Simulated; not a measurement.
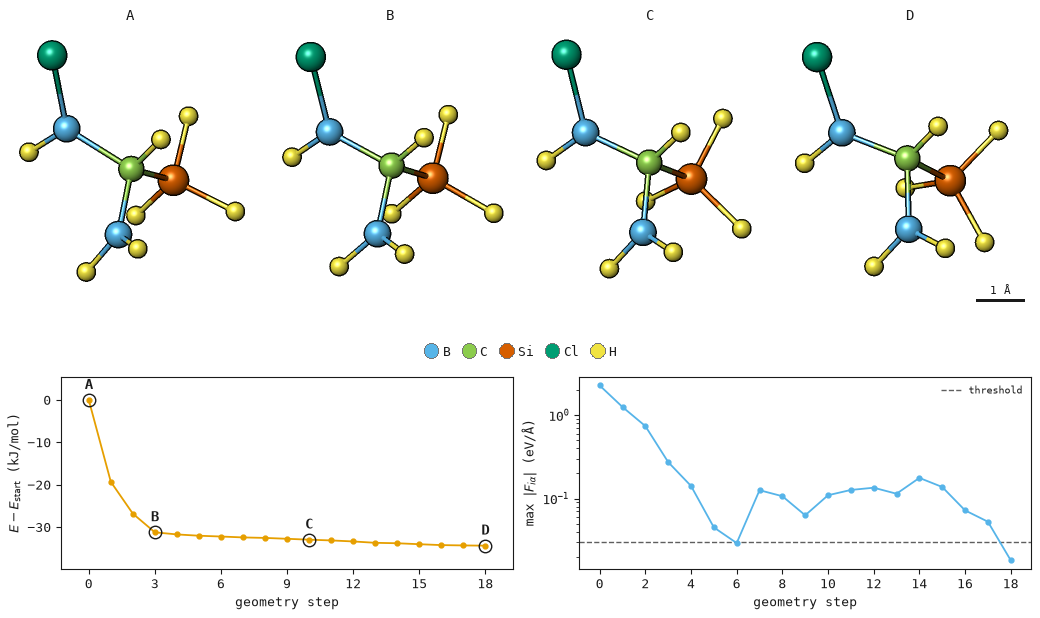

Frames of a relaxation of CH$_{7}$B$_{2}$ClSi (coarse preliminary run), marked on the history of the run. The picture is a ball-and-stick view, seen from a free direction.

The start comes from a force field.

Method: RKS PBE-D4/def2-SVP. (force threshold 0.03 eV/Å; at most 200 steps)

Describe the path.

The atom that moves furthest after the best rigid fit is an H atom (0.93 Å). Largest moves by element: H 0.93 Å, Cl 0.44 Å, C 0.28 Å, B 0.25 Å, Si 0.13 Å. Among the contacts that change: B–C 1.638 → 1.543 Å, C–Si 1.856 → 1.934 Å, H–Si 1.439 → 1.497 Å, B–H 1.176 → 1.219 Å. Among the angles between lasting bonds that change: B–C–Si 107.4° → 88.3°, B–C–H 106.1° → 116.8°, C–B–H 116.6° → 122.6°. Among other motions, groups turn about C–Si by about 40°. After 18 geometry steps the energy has fallen by 34.3 kJ/mol. Largest force component: 2.3 eV/Å at the start, 0.018 eV/Å at the end. The forces were under the threshold at step 6 (counted from 0), but the run went on from there. The run took 29 s on 4 threads of Arm Neoverse V1, with other jobs on the host. From step 0 to 3: an H atom moves most (0.21 Å), energy −31.2 kJ/mol. From step 3 to 10: an H atom moves most (0.42 Å), energy −1.74 kJ/mol. From step 10 to 18: H atoms move most (0.46 Å), energy −1.41 kJ/mol.

| step | E − E(0), kJ/mol | largest force component, eV/Å |
| --- | --- | --- |
| 0 | 0.00 | 2.2667 |
| 1 | -19.29 | 1.2507 |
| 2 | -26.80 | 0.7388 |
| 3 | -31.20 | 0.2733 |
| 4 | -31.69 | 0.1415 |
| 5 | -32.00 | 0.0451 |
| 6 | -32.19 | 0.0293 |
| 7 | -32.40 | 0.1259 |
| 8 | -32.52 | 0.1067 |
| 9 | -32.72 | 0.0630 |
| 10 | -32.93 | 0.1096 |
| 11 | -33.11 | 0.1268 |
| 12 | -33.35 | 0.1349 |
| 13 | -33.67 | 0.1142 |
| 14 | -33.78 | 0.1768 |
| 15 | -34.00 | 0.1376 |
| 16 | -34.21 | 0.0722 |
| 17 | -34.29 | 0.0528 |
| 18 | -34.35 | 0.0182 |
